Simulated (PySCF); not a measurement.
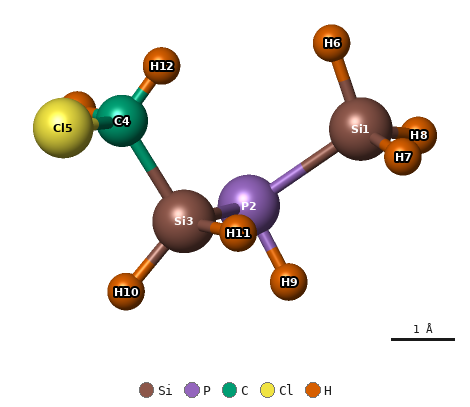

The structure as given in the input (ball-and-stick view, seen at a tilt; atoms are numbered from 1 in the order of the input). Bond lengths as drawn: C–Cl 1.78 Å, C–H 1.09 Å, C–Si 1.91 Å, H–P 1.38 Å, H–Si 1.46 to 1.47 Å and P–Si 2.23 to 2.24 Å.

## Run report: CH₈ClPSi₂, NMR shielding calculation

CH₈ClPSi₂, SMILES [SiH3]P[SiH2]CCl, computed with GIAO PBE0/IGLO-II NMR shielding, non-relativistic, gas phase (PySCF 2.14.0).

The run did not end well. The geometry comes from this level: GFN2-xTB.

## Output
```
final grid: 101712 points
cycle   1  E = -1422.8035053012  dE =  3.632e-02  |g| = 3.267e-01  |ddm| = 2.759e+00
cycle   2  E = -1422.8111998929  dE = -7.695e-03  |g| = 1.801e-01  |ddm| = 4.633e-01
cycle   3  E = -1422.8175523632  dE = -6.352e-03  |g| = 6.669e-02  |ddm| = 2.584e-01
cycle   4  E = -1422.8184632035  dE = -9.108e-04  |g| = 1.548e-02  |ddm| = 7.208e-02
cycle   5  E = -1422.8185194088  dE = -5.621e-05  |g| = 5.390e-03  |ddm| = 1.666e-02
SCF not converged, last energy = -1422.8185194088
```

This output came from the following input.

## Input
```
{"job": {"kind": "nmr", "xc": "PBE0", "basis": "IGLO-II", "pop": false, "scf": {"max_cycle": 5}}, "charge": 0, "multiplicity": 1}
Si    -2.197582     0.365141     0.673943
P     -0.491821    -0.967412     1.232453
Si     0.872865    -0.814811    -0.528493
C      1.857277     0.800312    -0.265572
Cl     3.046103     0.992378    -1.576965
H     -1.740788     1.740254     0.875408
H     -2.639589     0.193649    -0.712910
H     -3.297077     0.040534     1.581320
H     -1.080799    -2.140491     0.810938
H      1.797228    -1.948933    -0.492123
H      0.225710    -0.742048    -1.843515
H      1.227008     1.687455    -0.283018
H      2.417076     0.794459     0.667416
```

The first line tells a small driver script what to run in PySCF; the rest is the geometry in Å.

Launched with:
```bash
OMP_NUM_THREADS=1 python <driver script> task.json out
```

## What the run reported

- outcome: not converged
- total energy: −1422.818519 hartree
- HOMO: −7.43 eV
- LUMO: −0.23 eV
- dipole moment: 1.61 D
- hardware: 1 CPU thread, shared host
- wall time: 5.8 s
- peak memory: 0.74 GiB

Some settings of this run were drawn to be unusual or wrong. The run did not converge. At least one of its steps failed, so the values that rest on that step are not results.

Hardware used: one thread of Arm Neoverse V1. The machine was shared with other jobs.
